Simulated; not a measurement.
Run report: C2HO (charge −1), molecular dynamics (part 2 of 2)

C2HO, charge −1, SMILES C#C[O-]; RKS PBE0-D4/def2-SVPD.

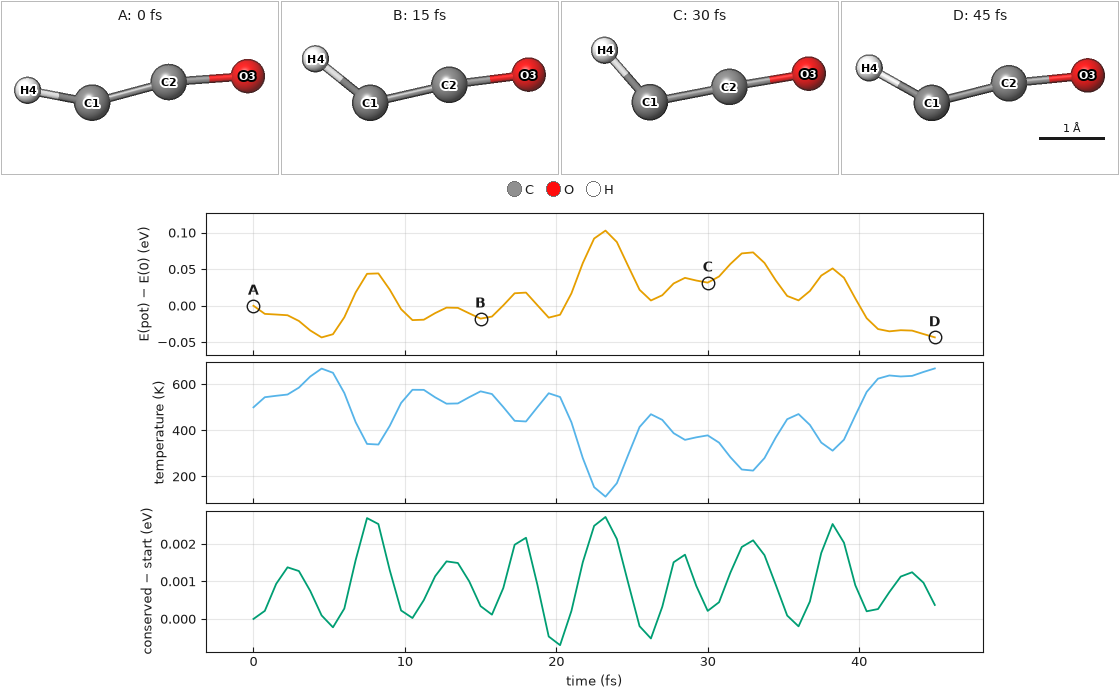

**Figure 1.** Frames of the molecular dynamics (ball-and-stick, seen at a tilt) above the curves, on which the letters mark them. The trajectory kept here has 61 frames over 45 fs. The temperature starts at 500 K, ranges from 113 to 669 K and averages 404 K over the second half. The potential energy ends 0.043 eV below its first value. The conserved quantity stays within 0.0034 eV. After an unweighted best fit of the last frame on the first, the root-mean-square displacement is 0.10 Å.

```
Total energy: -4128.60116959 eV, -151.7232945162 hartree
Atom 0 at    -0.541848     0.412661    -0.154135 Å, force    -1.684892     1.894712    -1.767928 eV/Å
Atom 1 at     0.319791    -0.396155     0.223903 Å, force     1.703359    -1.227253     1.202092 eV/Å
Atom 2 at     1.109580    -1.140708     0.787723 Å, force    -0.073733    -0.162412    -0.219529 eV/Å
Atom 3 at    -0.731540     1.015418    -1.063036 Å, force     0.055267    -0.505048     0.785365 eV/Å
Dipole moment:     0.172235    -0.033955    -0.164219 e Å
```

## Trajectory as extended XYZ (Å, eV, eV/Å), 21 of the 61 frames kept, from step=0 to step=60
```
4
Properties=species:S:1:pos:R:3:forces:R:3 step=0 time_fs=0.0 energy=-4128.55790 temperature=500.0
C    -0.5414    0.3792   -0.1804   -1.8716   1.6473  -1.0028
C     0.3590   -0.3467    0.2186    2.0685  -2.5806   1.9812
O     1.0909   -1.1597    0.7971   -0.0090   0.5191  -0.6020
H    -0.9086    1.1273   -0.8353   -0.1879   0.4141  -0.3763
4
Properties=species:S:1:pos:R:3:forces:R:3 step=3 time_fs=2.2 energy=-4128.57089 temperature=555.6
C    -0.5551    0.3841   -0.1807   -1.4661   2.1217  -1.7049
C     0.3650   -0.3448    0.2276    1.0945  -1.7753   1.3011
O     1.0960   -1.1666    0.7959   -0.1854   0.7196  -0.6051
H    -0.8964    1.1542   -0.9210    0.5569  -1.0660   1.0090
4
Properties=species:S:1:pos:R:3:forces:R:3 step=6 time_fs=4.5 energy=-4128.60126 temperature=668.1
C    -0.5742    0.3968   -0.1873    0.7294   0.0336  -0.2914
C     0.3750   -0.3497    0.2417   -1.1668   0.2452  -0.1790
O     1.1006   -1.1713    0.7930   -0.0098   0.4612  -0.2820
H    -0.8604    1.1362   -0.9640    0.4472  -0.7400   0.7524
4
Properties=species:S:1:pos:R:3:forces:R:3 step=9 time_fs=6.8 energy=-4128.53965 temperature=435.5
C    -0.5905    0.4095   -0.1947    2.6085  -2.5422   2.0505
C     0.3804   -0.3538    0.2552   -2.6993   1.6369  -1.2721
O     1.1052   -1.1747    0.7892    0.1144   0.2448  -0.0078
H    -0.8043    1.0868   -0.9758   -0.0235   0.6605  -0.7706
4
Properties=species:S:1:pos:R:3:forces:R:3 step=12 time_fs=9.0 energy=-4128.53579 temperature=419.5
C    -0.5968    0.4128   -0.1946    2.6111  -2.4819   2.0681
C     0.3755   -0.3517    0.2639   -2.4676   1.4179  -1.3079
O     1.1100   -1.1771    0.7853   -0.1604   0.5028  -0.0782
H    -0.7470    1.0631   -1.0184    0.0169   0.5612  -0.6821
4
Properties=species:S:1:pos:R:3:forces:R:3 step=15 time_fs=11.2 energy=-4128.57698 temperature=575.8
C    -0.5928    0.4066   -0.1868    1.3288  -0.3151  -0.1508
C     0.3610   -0.3443    0.2675   -0.7567  -0.1298  -0.4408
O     1.1142   -1.1780    0.7811   -0.7277   1.1036  -0.3945
H    -0.6887    1.0623   -1.0878    0.1556  -0.6587   0.9860
4
Properties=species:S:1:pos:R:3:forces:R:3 step=18 time_fs=13.5 energy=-4128.56076 temperature=516.9
C    -0.5835    0.3988   -0.1793   -0.0979   1.1773  -1.3668
C     0.3435   -0.3375    0.2694    1.2808  -1.9176   0.6523
O     1.1163   -1.1755    0.7757   -1.1519   1.5274  -0.6160
H    -0.6241    1.0341   -1.1147   -0.0310  -0.7872   1.3305
4
Properties=species:S:1:pos:R:3:forces:R:3 step=21 time_fs=15.8 energy=-4128.57269 temperature=557.7
C    -0.5744    0.3954   -0.1767   -0.9102   0.9668  -0.4388
C     0.3309   -0.3382    0.2738    2.2201  -2.6518   1.1408
O     1.1150   -1.1685    0.7685   -1.0635   1.3548  -0.4803
H    -0.5611    0.9723   -1.0843   -0.2464   0.3302  -0.2217
4
Properties=species:S:1:pos:R:3:forces:R:3 step=24 time_fs=18.0 energy=-4128.53988 temperature=438.7
C    -0.5688    0.3955   -0.1755   -0.9685   0.0688   1.0095
C     0.3267   -0.3491    0.2824    1.4237  -1.6738   0.5352
O     1.1106   -1.1576    0.7600   -0.2508   0.3852   0.1311
H    -0.5090    0.9263   -1.0654   -0.2044   1.2198  -1.6758
4
Properties=species:S:1:pos:R:3:forces:R:3 step=27 time_fs=20.2 energy=-4128.57020 temperature=544.9
C    -0.5669    0.3966   -0.1714   -0.5285   0.6325  -0.3082
C     0.3280   -0.3665    0.2930   -0.4480   0.4580  -0.8597
O     1.1055   -1.1456    0.7520    1.1959  -1.2213   1.1165
H    -0.4671    0.9307   -1.1135   -0.2195   0.1309   0.0515
4
Properties=species:S:1:pos:R:3:forces:R:3 step=30 time_fs=22.5 energy=-4128.46587 temperature=153.6
C    -0.5672    0.4001   -0.1683   -0.0250   0.9009  -1.2735
C     0.3276   -0.3820    0.3002   -2.0406   2.2668  -2.0360
O     1.1041   -1.1373    0.7473    2.3689  -2.4826   1.8843
H    -0.4361    0.9432   -1.1616   -0.3032  -0.6852   1.4252
4
Properties=species:S:1:pos:R:3:forces:R:3 step=33 time_fs=24.8 energy=-4128.50365 temperature=293.9
C    -0.5677    0.4069   -0.1698    0.1204   0.3476  -0.6155
C     0.3195   -0.3890    0.2995   -1.8466   2.1960  -1.9299
O     1.1095   -1.1362    0.7481    2.0108  -2.1923   1.6955
H    -0.4195    0.9266   -1.1478   -0.2846  -0.3512   0.8500
4
Properties=species:S:1:pos:R:3:forces:R:3 step=36 time_fs=27.0 energy=-4128.54350 temperature=445.6
C    -0.5678    0.4151   -0.1735   -0.2583  -0.5897   1.1596
C     0.3043   -0.3876    0.2913    0.0250   0.4638  -0.6697
O     1.1208   -1.1415    0.7540    0.3400  -0.6665   0.7055
H    -0.4159    0.8965   -1.0990   -0.1066   0.7924  -1.1953
4
Properties=species:S:1:pos:R:3:forces:R:3 step=39 time_fs=29.2 energy=-4128.52338 temperature=369.9
C    -0.5690    0.4213   -0.1731   -0.6497  -0.1881   0.8077
C     0.2893   -0.3843    0.2803    2.0955  -1.3894   0.6591
O     1.1331   -1.1488    0.7619   -1.2695   0.7579  -0.2697
H    -0.4185    0.9002   -1.0998   -0.1763   0.8196  -1.1971
4
Properties=species:S:1:pos:R:3:forces:R:3 step=42 time_fs=31.5 energy=-4128.50071 temperature=283.6
C    -0.5727    0.4270   -0.1701   -0.4689   0.8902  -1.1914
C     0.2825   -0.3863    0.2719    2.9557  -2.0273   1.1491
O     1.1418   -1.1541    0.7692   -2.0713   1.4186  -0.7765
H    -0.4303    0.9392   -1.1506   -0.4155  -0.2815   0.8188
4
Properties=species:S:1:pos:R:3:forces:R:3 step=45 time_fs=33.8 energy=-4128.49925 temperature=279.7
C    -0.5781    0.4357   -0.1712    0.3639   0.3034  -1.1611
C     0.2871   -0.3960    0.2677    2.0234  -0.9823   0.5994
O     1.1443   -1.1551    0.7742   -2.0261   1.3197  -0.7797
H    -0.4611    0.9676   -1.1680   -0.3612  -0.6408   1.3414
4
Properties=species:S:1:pos:R:3:forces:R:3 step=48 time_fs=36.0 energy=-4128.55053 temperature=470.8
C    -0.5819    0.4452   -0.1764    1.3806  -1.6137   0.8552
C     0.2996   -0.4094    0.2658    0.0653   0.9578  -0.4863
O     1.1408   -1.1523    0.7770   -1.3040   0.6430  -0.3781
H    -0.5087    0.9688   -1.1273   -0.1419   0.0128   0.0092
4
Properties=species:S:1:pos:R:3:forces:R:3 step=51 time_fs=38.2 energy=-4128.50675 temperature=311.9
C    -0.5803    0.4484   -0.1781    1.9413  -3.0013   2.5455
C     0.3125   -0.4190    0.2620   -1.5635   2.4862  -1.3617
O     1.1333   -1.1476    0.7786   -0.3228  -0.2273   0.1699
H    -0.5638    0.9714   -1.0871   -0.0550   0.7424  -1.3536
4
Properties=species:S:1:pos:R:3:forces:R:3 step=54 time_fs=40.5 energy=-4128.57496 temperature=566.8
C    -0.5711    0.4402   -0.1707    1.4747  -1.6990   0.8415
C     0.3195   -0.4190    0.2530   -1.7212   2.5189  -1.3352
O     1.1248   -1.1434    0.7807    0.2611  -0.7030   0.4277
H    -0.6218    1.0029   -1.1002   -0.0147  -0.1169   0.0660
4
Properties=species:S:1:pos:R:3:forces:R:3 step=57 time_fs=42.8 energy=-4128.59137 temperature=633.9
C    -0.5562    0.4254   -0.1600   -0.1095   0.5839  -1.3325
C     0.3201   -0.4093    0.2389   -0.2280   0.8854  -0.2307
O     1.1169   -1.1413    0.7839    0.1867  -0.5391   0.1876
H    -0.6798    1.0294   -1.1115    0.1508  -0.9303   1.3756
4
Properties=species:S:1:pos:R:3:forces:R:3 step=60 time_fs=45.0 energy=-4128.60114 temperature=668.7
C    -0.5418    0.4127   -0.1541   -1.6849   1.8947  -1.7679
C     0.3198   -0.3962    0.2239    1.7034  -1.2273   1.2021
O     1.1096   -1.1407    0.7877   -0.0737  -0.1624  -0.2195
H    -0.7315    1.0154   -1.0630    0.0553  -0.5050   0.7854
```

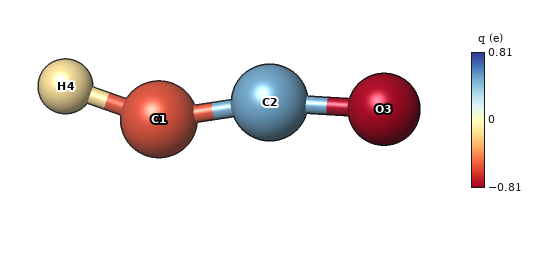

**Figure 2.** Mulliken charges, as the colour of each atom (ball-and-stick view, seen at a tilt; atoms are numbered from 1 in the order of the input). By element: C −0.58 to +0.50, O −0.77 and H −0.15 e.

This output came from the following input.

## The input
```yaml
crystal:
  periodic: [false, false, false]
  atoms:
    - {symbol: C, position_ang: [-0.541360, 0.379200, -0.180350]}
    - {symbol: C, position_ang: [0.359030, -0.346730, 0.218580]}
    - {symbol: O, position_ang: [1.090910, -1.159740, 0.797050]}
    - {symbol: H, position_ang: [-0.908580, 1.127280, -0.835280]}
basis:
  gaussian: {orbitals: def2-SVPD}
total_charge: -1
hamiltonian: {xc: pbe0, dispersion: d4}
md: {n_steps: 60, timestep: 0.75, temperature: 500, ensemble: nve, seed: 311, initial_velocities: maxwell_boltzmann}
```

Run as:
```bash
dft run in.yaml --threads 2 --pin off --events-out ev --progress --plain --max-ram 3481MiB
```

## Summary

- outcome: finished
- mean temperature over the second half: 404 K
- trajectory: 60 steps, 45 fs
- ensemble: nve
- temperature in the input: 500 K
- time step: 0.75 fs
- potential energy (last step): −4128.6012 eV
- mean-field energy (last step): −4128.5559 eV
- dispersion energy (last step): −0.0453 eV
- SCF solution under orbital rotations (last step): stable
- largest force (length of the vector) (last step): 3.091 eV/Å
- hardware: 2 threads of AMD EPYC, 180 GiB of memory available, shared host
- wall time: 2.2 min (CPU time 2.6 min)
- peak memory: 0.13 GiB

## Notes

So short a trajectory is not equilibrated.
